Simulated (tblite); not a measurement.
Run report: C6H10Ge, saddle-point search

C6H10Ge (GeH(vinyl)3), SMILES [H][Ge]([CH]=C)([CH]=C)[CH]=C, computed with GFN2-xTB saddle search (eigenvector following) and harmonic vibrations, gas phase (tblite 0.8.0).

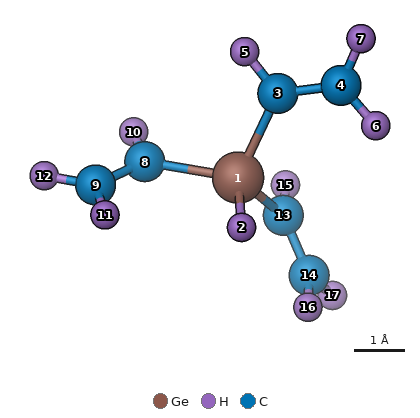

**Figure 1.** The structure as given in the input (ball-and-stick view, seen at a tilt; atoms are numbered from 1 in the order of the input). Sticks mark near contacts.

## Summary

- outcome: converged
- total energy: −536.7312 eV
- point group: C1
- hardware: 1 CPU thread, shared host
- wall time: 7.3 s
- peak memory: 0.19 GiB

## Input file
```
{"job": {"xc": "GFN2-xTB", "basis": "xTB", "kind": "saddle"}, "charge": 0, "multiplicity": 1}
Ge     0.011382     0.140532     0.205529
H     -0.115740     0.259093     1.710427
C      1.913188     0.068152    -0.303107
C      2.735579    -0.917451     0.013743
H      2.293514     0.909728    -0.869771
H      2.399103    -1.773098     0.578433
H      3.779703    -0.915546    -0.265214
C     -0.777990     1.742774    -0.600957
C     -1.173955     2.791117     0.100020
H     -0.883441     1.758342    -1.679602
H     -1.085347     2.805144     1.175300
H     -1.602191     3.673494    -0.352275
C     -0.969667    -1.461408    -0.363775
C     -1.657070    -2.241602     0.452719
H     -0.959861    -1.688555    -1.423121
H     -1.694069    -2.049191     1.513716
H     -2.213136    -3.101526     0.107936
```

The first line tells a small driver script what to run in tblite; the rest is the geometry in Å.

Launch command:
```bash
OMP_NUM_THREADS=1 python <driver script> task.json out
```

## Log
```
step      E/eV     max force
  0    -536.72675   0.0265
  1    -536.72948   0.0722
  2    -536.72843   0.0262
  3    -536.72955   0.0171
  4    -536.73008   0.0503
  5    -536.72975   0.0163
  6    -536.73018   0.0155
  7    -536.73050   0.0287
  8    -536.73064   0.0421
  9    -536.73081   0.0450
 10    -536.73099   0.0536
 11    -536.73117   0.0114
 12    -536.73110   0.0455
 13    -536.73116   0.0051
 14    -536.73116   0.0022
lowest wavenumbers (cm-1): -52.7 38.7 51.1 92.9 112.7 133.6
```

## Trajectory as extended XYZ (Å, eV, eV/Å), 6 of the 12 frames kept, from step=0 to step=14
```
17
Properties=species:S:1:pos:R:3:forces:R:3 step=0 energy=-536.72675
Ge    0.0114    0.1405    0.2055    0.0040  -0.0070  -0.0020
H    -0.1157    0.2591    1.7104    0.0010  -0.0140   0.0030
C     1.9132    0.0682   -0.3031   -0.0100  -0.0100  -0.0210
C     2.7356   -0.9175    0.0137   -0.0020   0.0130   0.0230
H     2.2935    0.9097   -0.8698   -0.0040  -0.0120   0.0050
H     2.3991   -1.7731    0.5784   -0.0090  -0.0060  -0.0120
H     3.7797   -0.9155   -0.2652   -0.0120  -0.0120  -0.0100
C    -0.7780    1.7428   -0.6010    0.0040   0.0000   0.0030
C    -1.1740    2.7911    0.1000   -0.0130   0.0140   0.0070
H    -0.8834    1.7583   -1.6796    0.0080  -0.0040   0.0070
H    -1.0853    2.8051    1.1753   -0.0090   0.0140   0.0040
H    -1.6022    3.6735   -0.3523   -0.0030   0.0050  -0.0110
C    -0.9697   -1.4614   -0.3638   -0.0010   0.0020   0.0060
C    -1.6571   -2.2416    0.4527    0.0070   0.0050   0.0000
H    -0.9599   -1.6886   -1.4231    0.0190   0.0080  -0.0040
H    -1.6941   -2.0492    1.5137    0.0010   0.0070   0.0010
H    -2.2131   -3.1015    0.1079    0.0170  -0.0030   0.0010
17
Properties=species:S:1:pos:R:3:forces:R:3 step=2 energy=-536.72843
Ge    0.0072    0.1460    0.2085    0.0010  -0.0040   0.0010
H    -0.1134    0.2519    1.7147    0.0010  -0.0070   0.0020
C     1.9045    0.0606   -0.3121   -0.0090  -0.0070  -0.0090
C     2.7249   -0.9208    0.0220    0.0010   0.0080   0.0100
H     2.2837    0.8867   -0.9009    0.0020   0.0000  -0.0030
H     2.3881   -1.7616    0.6078   -0.0100  -0.0120  -0.0010
H     3.7663   -0.9320   -0.2662   -0.0050  -0.0080  -0.0090
C    -0.7769    1.7528   -0.5940    0.0080  -0.0120  -0.0020
C    -1.1767    2.8027    0.1021   -0.0140   0.0210   0.0070
H    -0.8744    1.7681   -1.6731    0.0060  -0.0030  -0.0070
H    -1.0966    2.8201    1.1777   -0.0070   0.0100   0.0130
H    -1.5999    3.6844   -0.3565   -0.0030   0.0020  -0.0070
C    -0.9694   -1.4558   -0.3667   -0.0030  -0.0020   0.0080
C    -1.6423   -2.2492    0.4493    0.0080   0.0060  -0.0040
H    -0.9602   -1.6772   -1.4273    0.0120   0.0050  -0.0010
H    -1.6766   -2.0616    1.5113    0.0010   0.0040   0.0000
H    -2.1882   -3.1151    0.1034    0.0120  -0.0010   0.0000
17
Properties=species:S:1:pos:R:3:forces:R:3 step=5 energy=-536.72975
Ge    0.0071    0.1532    0.2139    0.0020   0.0000   0.0000
H    -0.1035    0.2471    1.7214    0.0010  -0.0020   0.0000
C     1.8973    0.0492   -0.3268    0.0030   0.0020  -0.0070
C     2.7163   -0.9252    0.0308   -0.0010  -0.0020   0.0060
H     2.2727    0.8514   -0.9511   -0.0040  -0.0130   0.0090
H     2.3815   -1.7427    0.6511    0.0000   0.0070  -0.0100
H     3.7528   -0.9556   -0.2736   -0.0080  -0.0070  -0.0010
C    -0.7732    1.7641   -0.5841    0.0040  -0.0060  -0.0020
C    -1.1866    2.8117    0.1078   -0.0080   0.0100   0.0040
H    -0.8563    1.7814   -1.6647    0.0040   0.0000  -0.0040
H    -1.1219    2.8303    1.1845   -0.0050   0.0030   0.0060
H    -1.6064    3.6918   -0.3573   -0.0020   0.0000  -0.0020
C    -0.9653   -1.4481   -0.3678    0.0000   0.0010   0.0010
C    -1.6305   -2.2518    0.4440    0.0010  -0.0010   0.0000
H    -0.9492   -1.6665   -1.4290    0.0050   0.0030  -0.0010
H    -1.6702   -2.0671    1.5064    0.0010   0.0010   0.0010
H    -2.1647   -3.1235    0.0942    0.0070   0.0030   0.0020
17
Properties=species:S:1:pos:R:3:forces:R:3 step=8 energy=-536.73064
Ge    0.0188    0.1624    0.2078    0.0020   0.0010  -0.0020
H    -0.0750    0.2437    1.7169    0.0000   0.0000  -0.0010
C     1.8987    0.0231   -0.3586    0.0230  -0.0030  -0.0040
C     2.7190   -0.9309    0.0493   -0.0210   0.0040   0.0040
H     2.2653    0.7783   -1.0448   -0.0100  -0.0310   0.0250
H     2.3909   -1.7018    0.7312    0.0090   0.0310  -0.0270
H     3.7485   -0.9913   -0.2735   -0.0060  -0.0040   0.0030
C    -0.7530    1.7835   -0.5775   -0.0080   0.0190   0.0050
C    -1.2205    2.8043    0.1213    0.0070  -0.0190  -0.0050
H    -0.7886    1.8269   -1.6606    0.0010   0.0030   0.0150
H    -1.2045    2.7981    1.2005   -0.0020  -0.0030  -0.0160
H    -1.6385    3.6865   -0.3415    0.0000   0.0000   0.0000
C    -0.9700   -1.4288   -0.3739    0.0000   0.0000   0.0000
C    -1.6208   -2.2404    0.4416    0.0010   0.0010   0.0010
H    -0.9672   -1.6392   -1.4369    0.0000   0.0010   0.0030
H    -1.6460   -2.0632    1.5057    0.0010   0.0000  -0.0020
H    -2.1569   -3.1113    0.0932    0.0010   0.0000   0.0010
17
Properties=species:S:1:pos:R:3:forces:R:3 step=11 energy=-536.73117
Ge    0.0298    0.1681    0.2038    0.0000   0.0000   0.0000
H    -0.0542    0.2428    1.7137    0.0000   0.0000   0.0000
C     1.9024    0.0027   -0.3777    0.0040  -0.0050   0.0020
C     2.7256   -0.9358    0.0579   -0.0040   0.0040  -0.0020
H     2.2613    0.7255   -1.1000    0.0000  -0.0020   0.0010
H     2.4051   -1.6748    0.7760    0.0000   0.0020  -0.0010
H     3.7500   -1.0146   -0.2765   -0.0010   0.0010   0.0000
C    -0.7273    1.7993   -0.5747   -0.0050   0.0100   0.0020
C    -1.2527    2.7903    0.1254    0.0050  -0.0100  -0.0010
H    -0.7065    1.8730   -1.6565   -0.0010   0.0010   0.0100
H    -1.2938    2.7541    1.2032    0.0010  -0.0010  -0.0110
H    -1.6639    3.6770   -0.3351    0.0000   0.0000   0.0010
C    -0.9816   -1.4098   -0.3755   -0.0010  -0.0010   0.0010
C    -1.6143   -2.2301    0.4454    0.0010   0.0010  -0.0010
H    -1.0058   -1.6060   -1.4408    0.0000   0.0000   0.0010
H    -1.6123   -2.0666    1.5120    0.0000   0.0000  -0.0010
H    -2.1617   -3.0949    0.0995    0.0000   0.0000   0.0000
17
Properties=species:S:1:pos:R:3:forces:R:3 step=14 energy=-536.73116
Ge    0.0325    0.1713    0.2062    0.0000   0.0000   0.0000
H    -0.0549    0.2493    1.7157    0.0000   0.0000   0.0000
C     1.9062    0.0065   -0.3720    0.0020  -0.0010   0.0000
C     2.7225   -0.9449    0.0481   -0.0020   0.0010   0.0000
H     2.2719    0.7414   -1.0785    0.0000  -0.0010   0.0010
H     2.3950   -1.6962    0.7501    0.0000   0.0010  -0.0010
H     3.7478   -1.0226   -0.2837    0.0000   0.0000   0.0000
C    -0.7234    1.8015   -0.5758   -0.0010   0.0010   0.0000
C    -1.2613    2.7876    0.1213    0.0010  -0.0010   0.0000
H    -0.6909    1.8789   -1.6567    0.0000   0.0000   0.0010
H    -1.3142    2.7473    1.1982    0.0000   0.0000  -0.0010
H    -1.6716    3.6738   -0.3406    0.0000   0.0000   0.0000
C    -0.9778   -1.4081   -0.3709    0.0000   0.0000   0.0000
C    -1.6115   -2.2266    0.4510    0.0000   0.0000   0.0000
H    -1.0011   -1.6064   -1.4359    0.0000   0.0000   0.0000
H    -1.6105   -2.0609    1.5172    0.0000   0.0000   0.0000
H    -2.1588   -3.0919    0.1062    0.0000   0.0000   0.0000
```

Hardware: one thread of Arm Neoverse N1. The machine was shared with other jobs.
